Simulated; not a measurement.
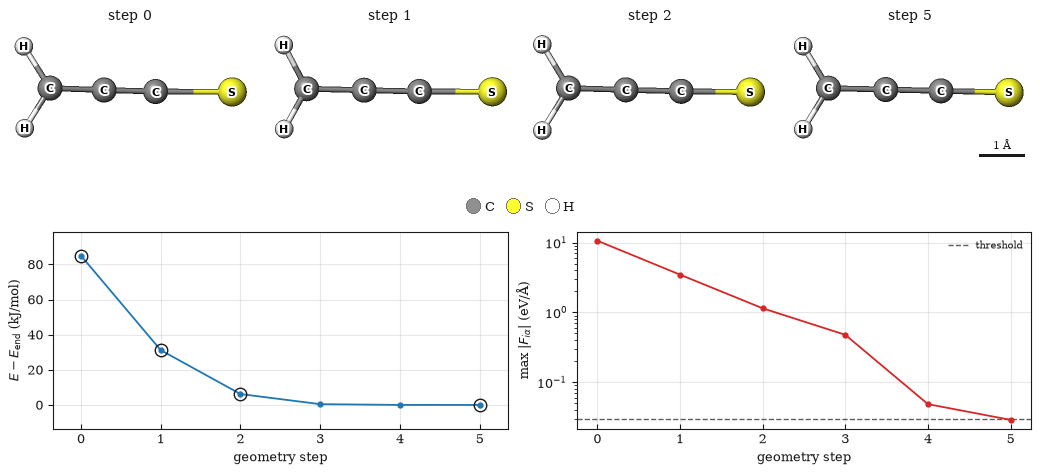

Frames of a relaxation of C$_{3}$H$_{2}$S (coarse preliminary run), marked on the history of the run. The picture is a ball-and-stick view, seen at a tilt.

The start comes from a force field.

These are results of an electronic-structure code, RKS PBE-D4/def2-SVP, not measurements.

The input:
```yaml
crystal:
  periodic: [false, false, false]
  atoms:
    - {symbol: C, position_ang: [0.351500, 1.039600, 0.274500]}
    - {symbol: C, position_ang: [-0.047100, -0.134700, -0.035000]}
    - {symbol: C, position_ang: [-0.396500, -1.254800, -0.322300]}
    - {symbol: S, position_ang: [-0.769300, -2.929100, -0.722800]}
    - {symbol: H, position_ang: [0.117500, 1.481100, 1.233800]}
    - {symbol: H, position_ang: [0.785900, 1.733900, -0.474400]}
basis:
  gaussian: {orbitals: def2-SVP}
hamiltonian: {xc: pbe, dispersion: d4}
relax: {f_tol: 0.03, max_steps: 200}
```

Command:
```bash
dft run in.yaml --threads 2 --pin off --events-out ev --progress --plain --max-ram 4352MiB
```

> Describe the path.

After 5 geometry steps the energy has fallen by 85.0 kJ/mol. The largest force component goes from 11 to 0.029 eV/Å. The largest move after the best rigid fit is that of C3, 0.12 Å. Largest moves by element: C 0.12 Å, S 0.07 Å, H 0.04 Å. Some distances before and after: C3–S4 1.761 → 1.586 Å, C2–C3 1.208 → 1.286 Å, C1–C2 1.278 → 1.332 Å, C1–H5 1.082 → 1.108 Å. Among the angles between lasting bonds that change: C2–C3–S4 175.3° → 179.9°. From step 0 to 1: C1 moves most (0.19 Å), energy −53.8 kJ/mol. From step 1 to 2: C1 moves most (0.14 Å), energy −25.0 kJ/mol. From step 2 to 5: H atoms move most (0.04 Å), energy −6.20 kJ/mol.

```json
{"step": "0", "E − E(0), kJ/mol": "0.00", "largest force component, eV/Å": "10.6480"}
{"step": "1", "E − E(0), kJ/mol": "-53.76", "largest force component, eV/Å": "3.4788"}
{"step": "2", "E − E(0), kJ/mol": "-78.76", "largest force component, eV/Å": "1.1463"}
{"step": "3", "E − E(0), kJ/mol": "-84.51", "largest force component, eV/Å": "0.4779"}
{"step": "4", "E − E(0), kJ/mol": "-84.95", "largest force component, eV/Å": "0.0486"}
{"step": "5", "E − E(0), kJ/mol": "-84.96", "largest force component, eV/Å": "0.0289"}
```

Timing: the run behind this (6 atoms in its input) needed 6 s of wall time on 2 threads of Arm Neoverse V1. The host was shared, so the time is rough. The program was a development build.
